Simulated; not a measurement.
## Single-point calculation of MoS

MoS (4 atoms in the cell), computed with DFT PBE+U, scalar-relativistic, plane waves, PAW, Ueff = 4.38 eV on Mo d.

The structure was built on a prototype by a generator; it need not be a known phase. The run did not end well. It belongs to a series of runs on one base structure; here: volume dafm1: 0.92 V/V0.

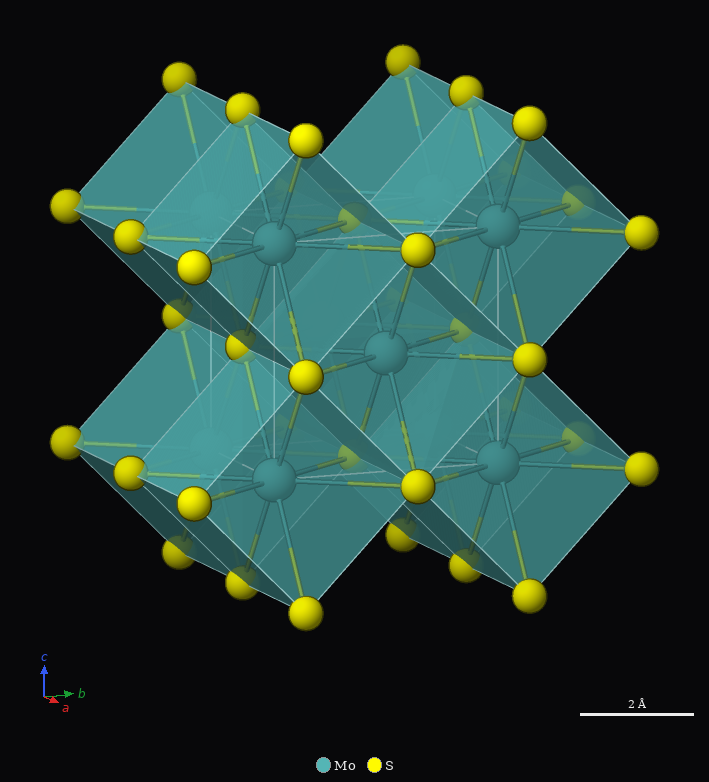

Figure 1. The input geometry (polyhedral view of the reduced cell, seen slightly off an axis; polyhedra are completed across the faces of the cell). An atom can appear more than once, as a periodic image.

### Input file
```yaml
crystal:
  lattice:
    - [3.0287574581, 0.0, 0.0]
    - [0.0, 3.0287574581, 3.0287574581]
    - [0.0, 0.0, 6.0575149163]
  atoms:
    - { symbol: Mo, position: [1.0, 1.0, 0.0], spin: 2.0 }
    - { symbol: S, position: [0.5, 0.5, 0.0] }
    - { symbol: Mo, position: [1.0, 1.0, 0.5], spin: -2.0 }
    - { symbol: S, position: [0.5, 0.5, 0.5] }
basis:
  ecutwfc: 420
kpoints:
  mp_grid: { grid: [14, 14, 7] }
hamiltonian:
  xc: pbe
  hubbard: { sites: [{ species: Mo, l: d, u_eff: 4.38 }] }
scf:
  occupations: { method: gaussian, width: 0.1 }
output:
  forces: true
  stress: true
  eigenvalues: true
  populations: true
magnetization:
  spin_polarized: true
```

Command:
```bash
dft run input.yaml --threads 1 --pin off --max-ram 2560MiB --backend cpu --events-out ev --progress --plain --runs-dir out
```

### Log
```
Mo: projections on atomic orbitals take those of the free atom [Ar 3d10] 4s2 4p6 4d5 5s1, of charge +0.00 (hamiltonian.pseudopotentials.projection_atoms); the dataset's partial waves leave at most 6.0e-6 of an orbital's norm unspanned inside its sphere
S: projections on atomic orbitals take those of the free atom [Ne] 3s2 3p4, of charge +0.00 (hamiltonian.pseudopotentials.projection_atoms); the dataset's partial waves leave at most 1.6e-7 of an orbital's norm unspanned inside its sphere
Engine: dft, x86_64-unknown-linux-gnu
Pseudopotentials: kind: paw
Pseudopotential: Mo, paw, valence charge 14, recommended cutoff 420 eV (normal), Mo.paw
Pseudopotential: S, paw, valence charge 6, recommended cutoff 420 eV (normal), S.paw
Functional definition: PBE
  parameter kappa = 0.804
  parameter beta = 0.06672455060314922
  exchange = pbe_x(kappa = kappa, mu = beta*pi^2/3)
  correlation = pbe_c(beta = beta)
Crystal: 4 atoms, lattice volume = 55.568 Å³
Basis set: ecut = 420 eV, 1067 PW (Γ), exchange–correlation on 48×60×90 points (8 copies of the dense FFT grid, shifted against one another)
Bands: 27, of which v1, the nominal top of the filled ones, is band 20 counted from 1 (19 counted from 0)
Symmetry: 16 space group operations
Space group: P4/mmm (ITA 123), of the structure as read, at distance tolerance 3.8e-5 Å
Magnetic group: BNS 123.349 (UNI 1009), of the structure as read, at distance tolerance 3.8e-5 Å
k-points: 160 of 1372
Non-local potential: Mo, projectors of the file, l = 0: 3, l = 1: 2, l = 2: 2, l = 3: 1
Non-local potential: S, projectors of the file, l = 0: 2, l = 1: 2, l = 2: 2
PAW form: soft (Blöchl's): semilocal exchange-correlation on the pseudo side does not see the compensation charge
PAW one-centre angular grid: Mo, 590 points (default); XC on 64 Gauss nodes
PAW one-centre angular grid: S, 110 points (default); XC on 64 Gauss nodes
Initial density: superposition of atomic densities (chi_scale 0.1, normalization cell)
Starting moments: Σ|m| = 4 μB on 2 of 4 sites
Starting magnetic order: antiferromagnet; a translation exchanges its spin sublattices: spin-degenerate at every k-point
Initial wavefunctions: pseudopotential atomic-orbital guess
Functional: x = pbe(κ = 0.804, μ = 0.2195149727645171), c = pbe(β = 0.06672455060314922)
the translation (0, 0, 0.5) carries every atom to within crystal.symmetry.tolerance of an atom of its element with the starting moment reversed, but both spin channels are solved: the dense FFT box has an odd point count along it
SCF iter   1: F=—  HF=-11707.539840 eV  |F-HF|=—  |Δ(HF+E_count)|=         —  Δρ=4.90e-2 (↑4.90e-2 ↓4.90e-2)  dr2=4.57e0  dr2_m=5.66e-1  M=0.000 μB ∫|m|=4.257 μB  β_m=1.00  ethr=3.10e-3  ⟨swp⟩=5.2  Hψ=38432  notcnv=0
preconditioner: auto → Kerker (q_TF=auto, 2.583 Å⁻¹)  [metal: Δε(μ)=0.006 eV  Ē_g=9.203 eV  σ=0.100 eV  W_gap=0.03  n_scr=18 (ndim 8)  ℏωp=24.4 eV  f_vac=0.000  D(μ)=1.60/eV (n_scr^D=10)]
spin=Collinear: Kerker preconditioning applied to the charge; magnetization (m = ρ↑ − ρ↓) channel mixes plain (no charge-response kernel on spin).
SCF iter   2: F=—  HF=-11707.381649 eV  |F-HF|=—  |Δ(HF+E_count)|=   1.58e-1  Δρ=2.38e-2 (↑2.38e-2 ↓2.38e-2)  dr2=1.73e0  dr2_m=2.51e-2  M=0.000 μB ∫|m|=4.740 μB  β_m=1.00  ethr=3.10e-3  ⟨swp⟩=2.0  Hψ=17623  notcnv=0  defer=516
SCF iter   3: F=—  HF=-11707.040880 eV  |F-HF|=—  |Δ(HF+E_count)|=   3.41e-1  Δρ=9.75e-3 (↑9.75e-3 ↓9.75e-3)  dr2=5.63e-2  dr2_m=2.39e-2  M=-0.000 μB ∫|m|=5.064 μB  β_m=1.00  ethr=3.10e-3  ⟨swp⟩=2.6  Hψ=14152  notcnv=0  defer=516
SCF iter   4: F=—  HF=-11707.095042 eV  |F-HF|=—  |Δ(HF+E_count)|=   5.42e-2  Δρ=3.79e-3 (↑3.79e-3 ↓3.79e-3)  dr2=1.84e-2  dr2_m=1.63e-3  M=0.000 μB ∫|m|=5.183 μB  β_m=1.00  ethr=1.41e-4  ⟨swp⟩=2.8  Hψ=17954  notcnv=0  defer=490
SCF iter   5: F=—  HF=-11707.126312 eV  |F-HF|=—  |Δ(HF+E_count)|=   3.13e-2  Δρ=1.62e-3 (↑1.62e-3 ↓1.62e-3)  dr2=4.88e-4  dr2_m=1.16e-3  M=0.000 μB ∫|m|=5.275 μB  β_m=0.30  ethr=4.60e-5  ⟨swp⟩=2.2  Hψ=11397  notcnv=0  defer=490
Mixer restart at iter 5: flushing history
spin-set hold released at iteration 5 (site moments contracting): the magnetisation degrees of freedom join the quasi-Newton model from the next iteration; the mixer history was flushed
SCF iter   6: F=—  HF=-11707.147672 eV  |F-HF|=—  |Δ(HF+E_count)|=   2.14e-2  Δρ=1.85e-3 (↑1.85e-3 ↓1.85e-3)  dr2=6.05e-4  dr2_m=1.55e-3  M=0.000 μB ∫|m|=5.316 μB  β_m=0.65  ethr=1.22e-6  ⟨swp⟩=2.0  Hψ=14165  notcnv=0  defer=490
SCF iter   7: F=—  HF=-11707.181986 eV  |F-HF|=—  |Δ(HF+E_count)|=   3.43e-2  Δρ=1.58e-3 (↑1.58e-3 ↓1.58e-3)  dr2=5.78e-4  dr2_m=1.13e-3  M=0.000 μB ∫|m|=5.474 μB  β_m=0.82  ethr=1.22e-6  ⟨swp⟩=2.7  Hψ=15515  notcnv=0  defer=490
SCF iter   8: F=—  HF=-11707.185781 eV  |F-HF|=—  |Δ(HF+E_count)|=   3.79e-3  Δρ=8.95e-4 (↑8.94e-4 ↓8.95e-4)  dr2=1.51e-4  dr2_m=3.65e-4  M=-0.000 μB ∫|m|=5.554 μB  β_m=0.91  ethr=1.22e-6  ⟨swp⟩=2.0  Hψ=16626  notcnv=0  defer=490
SCF iter   9: F=—  HF=-11707.188227 eV  |F-HF|=—  |Δ(HF+E_count)|=   2.45e-3  Δρ=4.84e-4 (↑4.84e-4 ↓4.83e-4)  dr2=9.79e-5  dr2_m=7.38e-5  M=0.000 μB ∫|m|=5.646 μB  β_m=0.96  ethr=3.77e-7  ⟨swp⟩=2.6  Hψ=15261  notcnv=0  defer=490
SCF iter  10: F=—  HF=-11707.189269 eV  |F-HF|=—  |Δ(HF+E_count)|=   1.04e-3  Δρ=1.61e-4 (↑1.59e-4 ↓1.61e-4)  dr2=1.76e-5  dr2_m=7.44e-6  M=-0.000 μB ∫|m|=5.726 μB  β_m=0.98  ethr=2.45e-7  ⟨swp⟩=2.7  Hψ=15449  notcnv=0  defer=490
SCF iter  11: F=—  HF=-11707.189321 eV  |F-HF|=—  |Δ(HF+E_count)|=   5.24e-5  Δρ=4.22e-5 (↑4.22e-5 ↓4.00e-5)  dr2=1.13e-6  dr2_m=4.12e-7  M=0.000 μB ∫|m|=5.739 μB  β_m=0.99  ethr=4.41e-8  ⟨swp⟩=2.0  Hψ=14457  notcnv=0  defer=490
SCF iter  12: F=—  HF=-11707.189324 eV  |F-HF|=—  |Δ(HF+E_count)|=   3.09e-6  Δρ=1.15e-5 (↑1.15e-5 ↓1.06e-5)  dr2=1.03e-7  dr2_m=2.31e-8  M=-0.000 μB ∫|m|=5.743 μB  β_m=0.99  ethr=2.81e-9  ⟨swp⟩=2.0  Hψ=14586  notcnv=0  defer=490
```

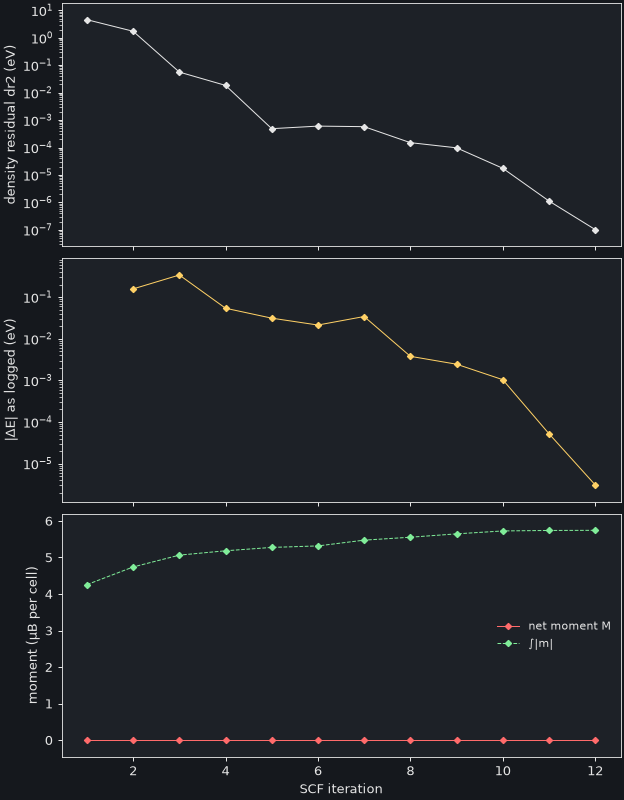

Figure 2. Convergence of the self-consistent field: density residual dr2, size of the energy change and magnetic moment against the SCF iteration. The run ended after 12 iterations. The net moment stays at 0.0 μB per cell.

### Outcome

| quantity | value |
| --- | --- |
| outcome | stopped at the time limit |
| space group (tolerance 0.01 Å) | Pm-3m (221) |
| hardware | 1 thread of Intel Xeon @ 2.50GHz (Skylake/Cascade Lake), 189 GiB of memory available, shared host |
| wall time | 81 s |
| peak memory | 0.78 GiB |

### Diagnosis

The run was cut off by its time limit, so the output is incomplete. The electronic state found may not be the lowest one.
